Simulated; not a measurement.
# Sn2Ge: one candidate structure, part 3 of 3

Where does Sn2Ge go from the start given, CaC2 type (I4/mmm, No. 139)?

DFT PBE, scalar-relativistic, plane waves, PAW. The steps go on from the part before.

**4. The relaxation**

input.yaml reads:

```yaml
crystal:
  lattice:
    - [-1.9453836637, 1.9453836637, 4.9140845701]
    - [1.9453836637, -1.9453836637, 4.9140845701]
    - [1.9453836637, 1.9453836637, -4.9140845701]
  atoms:
    - { symbol: Sn, position: [0.6608642159, 0.6608642159, 0.0] }
    - { symbol: Sn, position: [0.3391357841, 0.3391357841, 0.0] }
    - { symbol: Ge, position: [0.0, 0.0, 0.0] }
basis:
  ecutwfc: 420
kpoints:
  mp_grid: { grid: [16, 16, 16] }
hamiltonian:
  xc: pbe
scf:
  occupations: { method: gaussian, width: 0.1 }
output:
  forces: true
  stress: true
  eigenvalues: true
relax:
  adjacent_minimum: "off"
  f_tol: 0.01
  max_steps: 80
  cell: { stress_tol: 0.05 }
```

The run is started by

```bash
$ dft run input.yaml --threads 1 --pin off --max-ram 2560MiB --backend cpu --events-out ev --progress --plain --runs-dir out
```

Log:

```text
Warning: RAYON_NUM_THREADS=1 ignored (pool sized by the plan → 1); use --threads N
basis.fft_grid_basis auto: the FFT boxes are laid along the combinations [[1, 0, 1], [0, 1, 1], [0, 0, 1]] of the cell's own vectors, 3.891, 3.891 and 5.632 Å long. The dense box has 27×27×40 points. Along the cell's own vectors, as sized, it would have 40×40×40, 2.19 times as many. Of the 16 symmetry operations that the crystal satisfies within crystal.symmetry.tolerance (time reversal apart; of a slab, those that keep its plane) the dense box along the cell's own vectors carries 16, and the one as laid loses 12 of those. basis.fft_grid_basis: typed keeps the cell's own vectors: state it where this run's energies or levels are differenced outside the engine with another run's, or held beside a run that keeps those vectors.
Engine: dft, x86_64-unknown-linux-gnu
Pseudopotentials: kind: paw
Pseudopotential: Sn, paw, valence charge 14, recommended cutoff 420 eV (normal), Sn.paw
Pseudopotential: Ge, paw, valence charge 14, recommended cutoff 420 eV (normal), Ge.paw
Functional definition: PBE
  parameter kappa = 0.804
  parameter beta = 0.06672455060314922
  exchange = pbe_x(kappa = kappa, mu = beta*pi^2/3)
  correlation = pbe_c(beta = beta)
Crystal: 3 atoms, lattice volume = 74.390 Å³
Basis set: ecut = 420 eV, 1469 PW (Γ), FFT grids on a1+a3, a2+a3, a3, exchange–correlation on 54×54×80 points (8 copies of the dense FFT grid, shifted against one another)
Bands: 26, of which v1, the nominal top of the filled ones, is band 21 counted from 1 (20 counted from 0)
Symmetry: 16 space group operations
Space group: I4/mmm (ITA 139), of the structure as read, at distance tolerance 4.2e-5 Å
k-points: 349 of 4096
Non-local potential: Sn, projectors of the file, l = 0: 2, l = 1: 2, l = 2: 2, l = 3: 2
Non-local potential: Ge, projectors of the file, l = 0: 2, l = 1: 2, l = 2: 3, l = 3: 1
PAW form: soft (Blöchl's): semilocal exchange-correlation on the pseudo side does not see the compensation charge
PAW one-centre angular grid: Sn, 590 points (default); XC on 64 Gauss nodes
PAW one-centre angular grid: Ge, 590 points (default); XC on 64 Gauss nodes
Initial density: superposition of atomic densities (neutral atoms: chi_scale 0, normalization atom), corrected by the library's trained network
Initial wavefunctions: pseudopotential atomic-orbital guess
Functional: x = pbe(κ = 0.804, μ = 0.2195149727645171), c = pbe(β = 0.06672455060314922)
SCF iter   1: F=—  HF=-16342.899241 eV  |F-HF|=—  |Δ(HF+E_count)|=         —  Δρ=9.84e-4  dr2=8.85e-4  ethr=1.77e-3  ⟨swp⟩=6.3  Hψ=40003  notcnv=0
preconditioner: auto → Kerker (q_TF=auto, 2.480 Å⁻¹)  [metal: Δε(μ)=0.016 eV  Ē_g=20.336 eV  σ=0.100 eV  W_gap=0.09  n_scr=14 (ndim 8)  ℏωp=27.9 eV  f_vac=0.000  D(μ)=1.49/eV (n_scr^D=10)]
SCF iter   2: F=—  HF=-16342.897658 eV  |F-HF|=—  |Δ(HF+E_count)|=   1.58e-3  Δρ=6.48e-4  dr2=3.10e-4  ethr=2.11e-6  ⟨swp⟩=2.0  Hψ=19103  notcnv=0
SCF iter   3: F=—  HF=-16342.897606 eV  |F-HF|=—  |Δ(HF+E_count)|=   5.15e-5  Δρ=3.39e-4  dr2=1.04e-4  ethr=7.39e-7  ⟨swp⟩=3.0  Hψ=16153  notcnv=0
SCF iter   4: F=—  HF=-16342.897610 eV  |F-HF|=—  |Δ(HF+E_count)|=   3.71e-6  Δρ=1.30e-4  dr2=1.09e-5  ethr=2.48e-7  ⟨swp⟩=2.0  Hψ=14216  notcnv=0
SCF iter   5: F=—  HF=-16342.897597 eV  |F-HF|=—  |Δ(HF+E_count)|=   1.27e-5  Δρ=7.02e-5  dr2=2.17e-6  ethr=2.60e-8  ⟨swp⟩=2.0  Hψ=16090  notcnv=0
SCF iter   6: F=-16342.897596 eV  HF=-16342.897596 eV  |F-HF|=2.74e-8  |Δ(HF+E_count)|=   1.23e-6  Δρ=1.22e-5  dr2=7.54e-8  ethr=2.38e-10  ⟨swp⟩=5.9  Hψ=44675  notcnv=0
SCF 1 converged in 6 iterations: F = -16342.897596 eV  dr2 = 7.54e-8
relax step   1: F+E_penalty+E_count = -16342.89759607 eV  Δ(F+E_penalty+E_count) = +0.000e0 eV  max|allowed force component| = 5.085e-2 eV/Å  Δτ_max = 0.0000 Å  P = +0.354 GPa  Ω = 74.390 Å³  (6 SCF iters, dr2 threshold 1.00e-7 eV, accepted)
Crystal: 3 atoms, lattice volume = 75.023 Å³
Basis set: ecut = 420 eV, 1485 PW (Γ), FFT grids on a1+a3, a2+a3, a3, exchange–correlation on 54×54×80 points (8 copies of the dense FFT grid, shifted against one another)
Initial density: handed on by an earlier stage of this run
Initial wavefunctions: those handed on with the density
iter 1 solved again at ethr=3.00e-7 eV; its pass at ethr=3.10e-3 eV (dr2=1.26e-4 eV) is discarded
SCF iter   1: F=—  HF=-16342.900198 eV  |F-HF|=—  |Δ(HF+E_count)|=         —  Δρ=3.67e-4  dr2=1.12e-4  ethr=3.00e-7  ⟨swp⟩=2.9  Hψ=55587  notcnv=0
preconditioner: auto → Kerker (q_TF=auto, 2.477 Å⁻¹)  [metal: Δε(μ)=0.004 eV  Ē_g=20.307 eV  σ=0.100 eV  W_gap=0.02  n_scr=14 (ndim 8)  ℏωp=27.8 eV  f_vac=0.000  D(μ)=1.59/eV (n_scr^D=10)]
SCF iter   2: F=—  HF=-16342.900178 eV  |F-HF|=—  |Δ(HF+E_count)|=   2.03e-5  Δρ=2.29e-4  dr2=4.99e-5  ethr=2.66e-7  ⟨swp⟩=1.0  Hψ=9075  notcnv=0
SCF iter   3: F=—  HF=-16342.900174 eV  |F-HF|=—  |Δ(HF+E_count)|=   4.00e-6  Δρ=3.95e-5  dr2=2.24e-6  ethr=1.19e-7  ⟨swp⟩=1.9  Hψ=10007  notcnv=0
SCF iter   4: F=—  HF=-16342.900173 eV  |F-HF|=—  |Δ(HF+E_count)|=   3.52e-7  Δρ=1.99e-5  dr2=4.12e-7  ethr=5.34e-9  ⟨swp⟩=2.0  Hψ=16355  notcnv=0
SCF iter   5: F=-16342.900173 eV  HF=-16342.900173 eV  |F-HF|=4.44e-8  |Δ(HF+E_count)|=   6.77e-8  Δρ=8.31e-6  dr2=7.96e-8  ethr=7.14e-10  ⟨swp⟩=5.9  Hψ=34802  notcnv=0
SCF 2 converged in 5 iterations: F = -16342.900173 eV  dr2 = 7.96e-8
relax step   2: F+E_penalty+E_count = -16342.90017312 eV  Δ(F+E_penalty+E_count) = -2.577e-3 eV  max|allowed force component| = 1.795e-2 eV/Å  Δτ_max = 0.0111 Å  P = -0.120 GPa  Ω = 75.023 Å³  energy of the carried Pulay correction = -1.366e-4 eV  (5 SCF iters, dr2 threshold 3.00e-7 eV, accepted)
Crystal: 3 atoms, lattice volume = 74.916 Å³
iter 1 solved again at ethr=1.06e-6 eV; its pass at ethr=3.10e-3 eV (dr2=4.45e-4 eV) is discarded
SCF iter   1: F=—  HF=-16342.902604 eV  |F-HF|=—  |Δ(HF+E_count)|=         —  Δρ=5.67e-4  dr2=4.00e-4  ethr=1.06e-6  ⟨swp⟩=2.7  Hψ=53979  notcnv=0
preconditioner: auto → Kerker (q_TF=auto, 2.477 Å⁻¹)  [metal: Δε(μ)=0.002 eV  Ē_g=20.312 eV  σ=0.100 eV  W_gap=0.01  n_scr=14 (ndim 8)  ℏωp=27.8 eV  f_vac=0.000  D(μ)=1.73/eV (n_scr^D=10)]
SCF iter   2: F=—  HF=-16342.902565 eV  |F-HF|=—  |Δ(HF+E_count)|=   3.89e-5  Δρ=3.54e-4  dr2=1.76e-4  ethr=9.53e-7  ⟨swp⟩=1.0  Hψ=9075  notcnv=0
SCF iter   3: F=—  HF=-16342.902520 eV  |F-HF|=—  |Δ(HF+E_count)|=   4.52e-5  Δρ=5.49e-5  dr2=2.99e-6  ethr=4.20e-7  ⟨swp⟩=2.0  Hψ=10590  notcnv=0
SCF iter   4: F=—  HF=-16342.902520 eV  |F-HF|=—  |Δ(HF+E_count)|=   5.64e-8  Δρ=2.79e-5  dr2=9.35e-7  ethr=7.12e-9  ⟨swp⟩=2.0  Hψ=16186  notcnv=0
SCF iter   5: F=-16342.902519 eV  HF=-16342.902519 eV  |F-HF|=1.07e-7  |Δ(HF+E_count)|=   1.44e-7  Δρ=9.63e-6  dr2=1.39e-7  ethr=5.32e-10  ⟨swp⟩=3.4  Hψ=36496  notcnv=0
SCF 3 converged in 5 iterations: F = -16342.902519 eV  dr2 = 1.39e-7
relax step   3: F+E_penalty+E_count = -16342.90251929 eV  Δ(F+E_penalty+E_count) = -2.346e-3 eV  max|allowed force component| = 2.326e-2 eV/Å  Δτ_max = 0.0162 Å  P = -0.087 GPa  Ω = 74.916 Å³  energy of the carried Pulay correction = -1.136e-4 eV  (5 SCF iters, dr2 threshold 2.24e-7 eV, accepted)
[... from here on, the SCF cycles and remarks between the steps are left out ...]
relax step   4: F+E_penalty+E_count = -16342.90550232 eV  Δ(F+E_penalty+E_count) = -2.983e-3 eV  max|allowed force component| = 3.654e-2 eV/Å  Δτ_max = 0.0145 Å  P = -0.025 GPa  Ω = 74.736 Å³  energy of the carried Pulay correction = -7.481e-5 eV  (5 SCF iters, dr2 threshold 1.59e-7 eV, accepted)
relax step   5: F+E_penalty+E_count = -16342.91008743 eV  Δ(F+E_penalty+E_count) = -4.585e-3 eV  max|allowed force component| = 3.797e-2 eV/Å  Δτ_max = 0.0131 Å  P = -0.015 GPa  Ω = 74.615 Å³  energy of the carried Pulay correction = -4.867e-5 eV  (5 SCF iters, dr2 threshold 3.00e-7 eV, accepted)
relax step   6: F+E_penalty+E_count = -16342.92018968 eV  Δ(F+E_penalty+E_count) = -1.010e-2 eV  max|allowed force component| = 5.303e-3 eV/Å  Δτ_max = 0.0313 Å  P = +0.298 GPa  Ω = 74.101 Å³  energy of the carried Pulay correction = +6.259e-5 eV  (6 SCF iters, dr2 threshold 3.00e-7 eV, accepted)
relax step   7: F+E_penalty+E_count = -16342.93100327 eV  Δ(F+E_penalty+E_count) = -1.081e-2 eV  max|allowed force component| = 8.910e-2 eV/Å  Δτ_max = 0.0342 Å  P = +0.364 GPa  Ω = 74.123 Å³  energy of the carried Pulay correction = +5.797e-5 eV  (6 SCF iters, dr2 threshold 3.00e-7 eV, accepted)
relax step   8: F+E_penalty+E_count = -16342.93340793 eV  Δ(F+E_penalty+E_count) = -2.405e-3 eV  max|allowed force component| = 1.914e-2 eV/Å  Δτ_max = 0.0164 Å  P = -0.503 GPa  Ω = 74.958 Å³  energy of the carried Pulay correction = -1.226e-4 eV  (6 SCF iters, dr2 threshold 3.00e-7 eV, accepted)
relax step   9: F+E_penalty+E_count = -16342.88287428 eV  Δ(F+E_penalty+E_count) = +5.053e-2 eV  max|allowed force component| = 3.900e-1 eV/Å  Δτ_max = 0.1017 Å  P = -1.067 GPa  Ω = 75.714 Å³  energy of the carried Pulay correction = -2.843e-4 eV  (7 SCF iters, dr2 threshold 3.00e-7 eV, rejected (line search))
relax step  10: F+E_penalty+E_count = -16342.93722444 eV  Δ(F+E_penalty+E_count) = -3.817e-3 eV  max|allowed force component| = 1.130e-2 eV/Å  Δτ_max = 0.0112 Å  P = +0.370 GPa  Ω = 73.749 Å³  energy of the carried Pulay correction = +1.393e-4 eV  (10 SCF iters, accepted)
relax step  11: F+E_penalty+E_count = -16342.93779358 eV  Δ(F+E_penalty+E_count) = -5.691e-4 eV  max|allowed force component| = 7.706e-3 eV/Å  Δτ_max = 0.0037 Å  P = -0.035 GPa  Ω = 74.335 Å³  energy of the carried Pulay correction = +1.195e-5 eV  (4 SCF iters, dr2 threshold 3.00e-7 eV, accepted)
relax step  12: F+E_penalty+E_count = -16342.94835431 eV  Δ(F+E_penalty+E_count) = -1.056e-2 eV  max|allowed force component| = 9.776e-3 eV/Å  Δτ_max = 0.0000 Å  P = +0.200 GPa  Ω = 74.335 Å³  stress off target by 6.53e-1 GPa  SCF on the basis re-selected at this cell (its energy is not comparable with the rows above)  (9 SCF iters)
relax step  13: F+E_penalty+E_count = -16342.95105073 eV  Δ(F+E_penalty+E_count) = -2.696e-3 eV  max|allowed force component| = 2.056e-4 eV/Å  Δτ_max = 0.0023 Å  P = +0.071 GPa  Ω = 74.597 Å³  energy of the carried Pulay correction = -5.376e-5 eV  (4 SCF iters, dr2 threshold 3.00e-7 eV, accepted)
relax step  14: F+E_penalty+E_count = -16342.95174057 eV  Δ(F+E_penalty+E_count) = -6.898e-4 eV  max|allowed force component| = 2.645e-3 eV/Å  Δτ_max = 0.0006 Å  P = +0.021 GPa  Ω = 74.705 Å³  energy of the carried Pulay correction = -7.526e-5 eV  (4 SCF iters, dr2 threshold 1.85e-7 eV, accepted)
relax step  15: F+E_penalty+E_count = -16342.95183323 eV  Δ(F+E_penalty+E_count) = -9.266e-5 eV  max|allowed force component| = 4.096e-4 eV/Å  Δτ_max = 0.0014 Å  P = -0.001 GPa  Ω = 74.743 Å³  energy of the carried Pulay correction = -8.263e-5 eV  (5 SCF iters, dr2 threshold 2.07e-8 eV, accepted)
iter 1 solved again at ethr=3.00e-7 eV; its pass at ethr=3.10e-3 eV (dr2=1.26e-4 eV) is discarded
SCF iter   1: F=—  HF=-16342.950840 eV  |F-HF|=—  |Δ(HF+E_count)|=         —  Δρ=4.73e-4  dr2=3.55e-6  ethr=3.00e-7  ⟨swp⟩=2.8  Hψ=60314  notcnv=0
preconditioner: auto → Kerker (q_TF=auto, 2.478 Å⁻¹)  [metal: Δε(μ)=0.012 eV  Ē_g=20.387 eV  σ=0.100 eV  W_gap=0.06  n_scr=20 (ndim 8)  ℏωp=27.8 eV  f_vac=0.000  D(μ)=1.57/eV (n_scr^D=10)]
SCF iter   2: F=—  HF=-16342.951661 eV  |F-HF|=—  |Δ(HF+E_count)|=   8.21e-4  Δρ=2.40e-4  dr2=9.04e-7  ethr=8.46e-9  ⟨swp⟩=2.0  Hψ=10317  notcnv=0
SCF iter   3: F=—  HF=-16342.951940 eV  |F-HF|=—  |Δ(HF+E_count)|=   2.79e-4  Δρ=2.52e-6  dr2=1.69e-9  ethr=2.15e-9  ⟨swp⟩=1.6  Hψ=9362  notcnv=0
SCF iter   4: F=—  HF=-16342.951940 eV  |F-HF|=—  |Δ(HF+E_count)|=   2.34e-8  Δρ=5.82e-7  dr2=3.85e-10  ethr=4.03e-12  ⟨swp⟩=2.4  Hψ=16604  notcnv=0
SCF iter   5: F=—  HF=-16342.951940 eV  |F-HF|=—  |Δ(HF+E_count)|=  1.16e-10  Δρ=3.02e-7  dr2=1.74e-10  ethr=1.00e-12  ⟨swp⟩=2.0  Hψ=14601  notcnv=0
SCF iter   6: F=-16342.951940 eV  HF=-16342.951940 eV  |F-HF|=7.28e-12  |Δ(HF+E_count)|=  1.64e-11  Δρ=1.20e-7  dr2=2.56e-11  ethr=1.00e-12  ⟨swp⟩=5.3  Hψ=40932  notcnv=0
SCF 16 converged in 6 iterations: F = -16342.951940 eV  dr2 = 2.56e-11
relax step  16: F+E_penalty+E_count = -16342.95193988 eV  Δ(F+E_penalty+E_count) = -1.066e-4 eV  max|allowed force component| = 4.292e-4 eV/Å  Δτ_max = 0.0000 Å  P = -0.000 GPa  Ω = 74.743 Å³  stress off target by 1.68e-3 GPa  SCF on the basis re-selected at this cell (its energy is not comparable with the rows above)  (6 SCF iters)
basis re-selected at this cell: Δ(F+E_penalty+E_count) = -1.066e-4 eV, ΔP = +0.000 GPa vs the last step (what re-selecting the basis moved, of the pressure what is left beyond the Pulay correction that the steps carried, after the strain that the cell walked since its last selection, with what the two solves' SCF thresholds leave and, on support functions, any second-order correction that the steps lacked; it is no measure of the basis error at this ecutwfc). This SCF's stress stands 1.68e-3 GPa from its target on what of the cell is left free (relax.cell.stress_tol is 5.00e-2 GPa) and its largest allowed force component is 4.29e-4 eV/Å (relax.f_tol is 1.00e-2 eV/Å): within both
SCF converged after 6 iterations
Free energy (F): -16342.951940 eV
Harris-Foulkes:  -16342.951940 eV  (|F-HF|=7.28e-12)
Internal energy: -16342.944093 eV  (E = F + TS)
E sigma→0 (E₀):  -16342.948016 eV
Entropy (-TS):   -0.007847 eV (-2.616 meV/atom)
Fermi energy:    10.631076 eV
--- Per-component energies (eV) ---
  E_band       = -287.345054
  E_kinetic    = 481.328108
  E_local      = -3933.015745  (includes V_loc(G=0)·N_el)
  E_nonlocal   = 349.533236
  E_hartree    = 2041.551997
  E_xc         = -841.024208
  E_vxc        = -256.647271  (∫ρ·V_xc dr)
  E_paw        = -10285.706606  (= ΣΔE_a)
  E_vpaw       = -1011.647771  (= ΣTr[D̂ρ^β])
  E_aug_tail   = 0.000307  (compensation charges beyond the density's cutoff)
  E_ewald      = -4155.611182
  E_smearing   = -0.007847  (= −TS)
  E_closure    = 0.000000  (closes the sum)
  Σ components = -16342.951940   (vs F -16342.951940, Δ=0.00e0)
--- Forces (eV/Å), atoms counted from 1 ---
  atom   1  Sn     0.00000000     0.00000000     0.00042924
  atom   2  Sn     0.00000000    -0.00000000    -0.00042924
  atom   3  Ge     0.00000000     0.00000000     0.00000000
  max |Σ_I F_I| component: 1.73e-18 eV/Å
--- Stress (GPa, compression-positive) ---
        0.000295       0.000000      -0.000000
        0.000000       0.000295       0.000000
        0.000000      -0.000000      -0.001679
  P = ⅓ Tr σ = -0.0004 GPa (-0.004 kbar)
--- Band table (eV; the first three rows and the last of 349) ---
  k-point 0: bands = ["-14.0297", "-14.0181", "-14.0059", "-14.0059", "-14.0015", "-10.9545", "-10.9172", "-10.8927", "-10.8871", "-10.8871", "-10.8855", "-10.8640", "-10.8290", "-10.8290", "-10.8276", "-1.0401", "3.3900", "3.6445", "11.1750", "11.2707", "11.2707", "12.5083", "12.8172", "12.8172", "15.6557", "16.5517"]
  k-point 1: bands = ["-14.0287", "-14.0186", "-14.0062", "-14.0062", "-14.0011", "-10.9492", "-10.9133", "-10.8912", "-10.8884", "-10.8852", "-10.8848", "-10.8683", "-10.8307", "-10.8292", "-10.8285", "-0.9460", "3.4768", "3.7202", "9.9209", "10.8928", "11.3753", "12.3436", "12.6859", "14.0272", "16.1882", "17.1808"]
  k-point 2: bands = ["-14.0257", "-14.0199", "-14.0069", "-14.0068", "-13.9999", "-10.9345", "-10.9023", "-10.8915", "-10.8896", "-10.8830", "-10.8801", "-10.8771", "-10.8357", "-10.8311", "-10.8298", "-0.6637", "3.7332", "3.9330", "8.8342", "10.0908", "10.2531", "11.4072", "14.2281", "15.3083", "16.6447", "17.2698"]
  k-point 348: bands = ["-14.0297", "-14.0181", "-14.0060", "-14.0060", "-14.0016", "-10.9560", "-10.9333", "-10.9157", "-10.9026", "-10.9026", "-10.8639", "-10.8433", "-10.8277", "-10.8131", "-10.8131", "-0.4413", "0.8129", "7.5345", "9.1009", "10.6652", "10.6652", "13.5497", "15.1119", "15.3294", "15.3294", "15.4922"]
--- Relaxed structure (14 steps of the walk, 13 accepted, 2 SCFs on fresh bases) ---
  F+E_penalty+E_count = -16342.95193988 eV   max|allowed force component| = 4.292e-4 eV/Å   (the final SCF, on the basis selected at the relaxed cell)
  cell:  # Å, volume = 74.7433 Å³
    - [-1.7785621124966209, 1.7785621124966209, 5.907097635897517]
    - [1.7785621124966209, -1.7785621124966209, 5.907097635897517]
    - [1.7785621124966209, 1.7785621124966209, -5.907097635897517]
  atoms:
    - { symbol: Sn, position: [0.6510010746977651, 0.6510010746977651, 7.141079130742923e-34] }
    - { symbol: Sn, position: [0.34899892530223475, 0.34899892530223475, 4.586250489077171e-34] }
    - { symbol: Ge, position: [-2.794666498356632e-19, -2.7946664983566315e-19, -8.411133324891321e-35] }
```

It took 19 min on 1 thread of an x86-64 CPU, shared host; peak memory 0.81 GiB.

The steps of the relaxation:

```csv
step,energy from step 1 (eV/cell),largest force component (eV/Å),pressure (GPa),volume (Å³)
1,0.0000,0.0509,0.35,74.39
2,-0.0026,0.0179,-0.12,75.02
3,-0.0049,0.0233,-0.09,74.92
4,-0.0079,0.0365,-0.03,74.74
5,-0.0125,0.0380,-0.02,74.61
6,-0.0226,0.0053,0.30,74.10
7,-0.0334,0.0891,0.36,74.12
8,-0.0358,0.0191,-0.50,74.96
9,0.0147,0.3900,-1.07,75.71
10,-0.0396,0.0113,0.37,73.75
11,-0.0402,0.0077,-0.04,74.33
12,-0.0508,0.0098,0.20,74.33
13,-0.0535,0.0002,0.07,74.60
14,-0.0541,0.0026,0.02,74.70
15,-0.0542,0.0004,0.00,74.74
16,-0.0543,0.0004,0.00,74.74
```

Step 1 is the start. Steps 12, 16 each repeat the geometry before them on a plane-wave basis chosen anew, so the energy can jump there without any move. Step 9 was tried and not accepted.

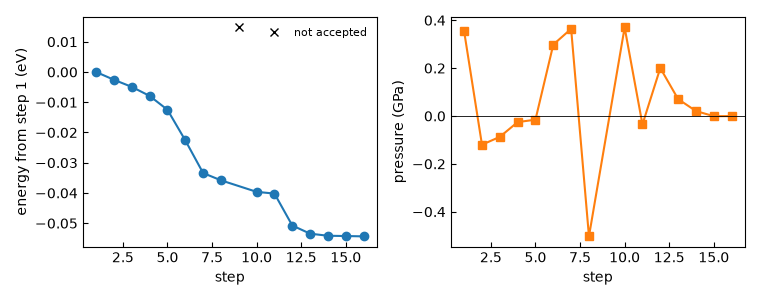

Energy and pressure along the relaxation.

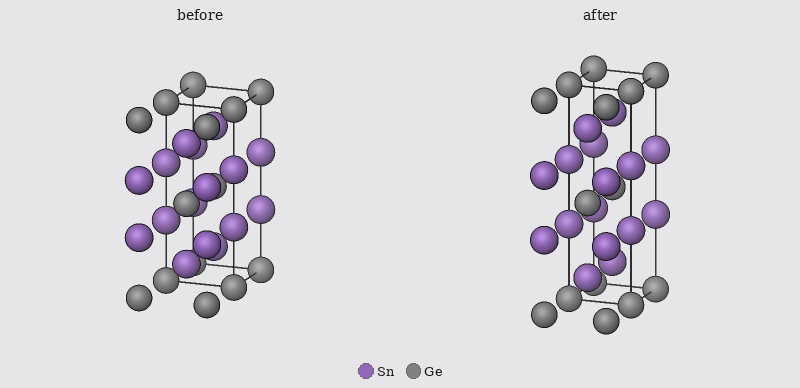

The structure before (left) and after (right) the relaxation, drawn at the same scale.

Lengths and angles in the start's conventional setting:

|  | before | after | change |
| --- | --- | --- | --- |
| a (Å) | 3.891 | 3.557 | -8.6 % |
| b (Å) | 3.891 | 3.557 | -8.6 % |
| c (Å) | 9.828 | 11.814 | +20.2 % |
| volume (Å³/atom) | 24.80 | 24.91 | +0.5 % |
| shortest distance (Å) | 3.162 | 3.084 | -2.5 % |
| space group (0.01 Å) | I4/mmm | I4/mmm | same |

The run keeps the 16 symmetry operations of the start, so it could not have lowered the symmetry.

**5. Results**

The summary covers parts 1 to 3. Changes of volume or cell count from the first structure of part 1.

Formation energies count from the elements, computed with the same settings in runs not shown here.

| quantity | value |
| --- | --- |
| cell (conventional) | a = 3.557 Å, b = 3.557 Å, c = 11.814 Å, α = 90.00°, β = 90.00°, γ = 90.00° |
| space group | I4/mmm (No. 139) |
| volume | 24.91 Å³/atom |
| gap on the mesh | none (metal) |
| formation energy from the elements | +0.153 eV/atom |

**Reading.** The space group stayed I4/mmm, and from the first guess the volume went from 24.29 to 24.91 Å³/atom. The formation energy of +0.15 eV/atom is positive, so the elements lie lower than this structure; another structure of the compound can lie lower. Where forces pass 15 eV/Å atoms stand far too close, the PAW spheres overlap strongly and those numbers are rough.
